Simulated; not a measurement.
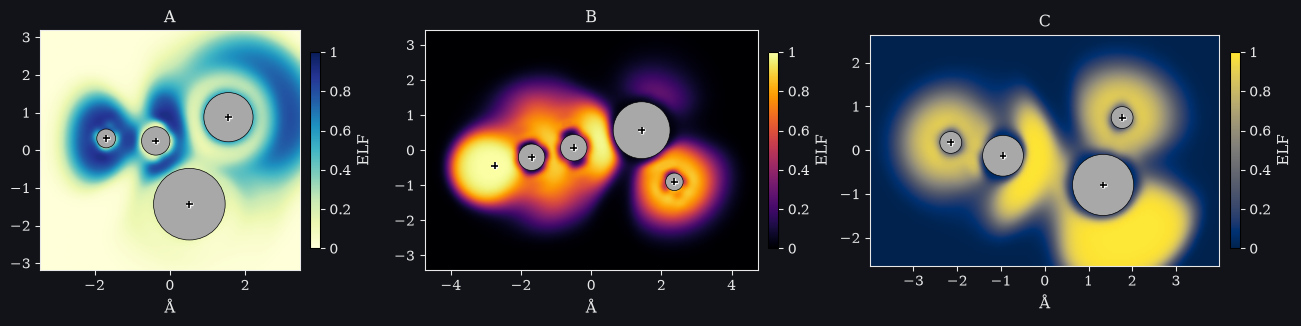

The ELF of 3 systems, each on a plane through atoms (crosses mark nuclei in the plane; grey discs cover the cores).

Method: isolated molecule in a Gaussian basis; Kohn-Sham density functional theory, functional PBE0.

System 1: BF$_{2}$Si (charge +1), the molecular plane. Geometry: PBE0-D3(BJ)/def2-SVP.

```csv
atom,x (Å),y (Å),z (Å)
B,0.4040,0.4312,0.6351
F,1.1542,0.1794,1.5787
F,-0.1341,0.1908,-2.1626
Si,-1.0972,0.9574,-1.1394
```

System 2: CCuFSn (SMILES F[C]1=[Sn+][Cu-]1), the molecular plane. Geometry: r2SCAN-D4/def2-SVP; core potentials replace the inner electrons of Sn.

```yaml
atoms:
  - { symbol: C, position_ang: [-0.0642, 0.3375, 0.4395] }
  - { symbol: Cu, position_ang: [1.3745, -0.6205, -0.3544] }
  - { symbol: F, position_ang: [0.1449, 1.1582, 1.4484] }
  - { symbol: Sn, position_ang: [-1.0745, -0.6884, -0.9926] }
```

System 3: C$_{2}$H$_{3}$AlF (charge −1), the plane of atoms C1, Al3 and F4. Geometry: r2SCAN-D4/def2-SVPD.

```xyz
7

C    -0.8184    0.2270   -2.0041
C     0.3805    0.4851   -1.8987
Al   -2.7683   -0.1937   -2.1130
F    -3.2071   -0.2634   -3.7970
H     1.4276    0.7106   -1.8133
H    -3.0349   -1.6493   -1.4308
H    -3.6089    1.0010   -1.3909
```

Match each panel to its system.

Panel A is system 2, CCuFSn: the plane holds C, Cu, F and Sn. C–F (1.32 Å): the ELF peaks at about 0.85 between the atoms: a polar covalent bond. Panel B is system 3, C$_{2}$H$_{3}$AlF: the plane holds C, Al, F and H. C–C (1.23 Å): the ELF peaks at about 0.85 between the atoms; a multiple bond. Panel C is system 1, BF$_{2}$Si: the plane holds B, F and Si. B–F (1.23 Å): the ELF peaks at about 0.85 between the atoms (a polar covalent bond).

Timing: 3 timed runs behind this (inputs of 4 to 7 atoms) needed 2 to 7.2 s of wall time each, on 1 to 2 threads of Intel Xeon 6975P-C (Granite Rapids). Launch command of the longest: `dft run input.yaml --threads 1 --pin off --max-ram 2610MiB --events-out events.jsonl --progress --plain --runs-dir runs`. The hosts were shared with other jobs. The program was a development build.
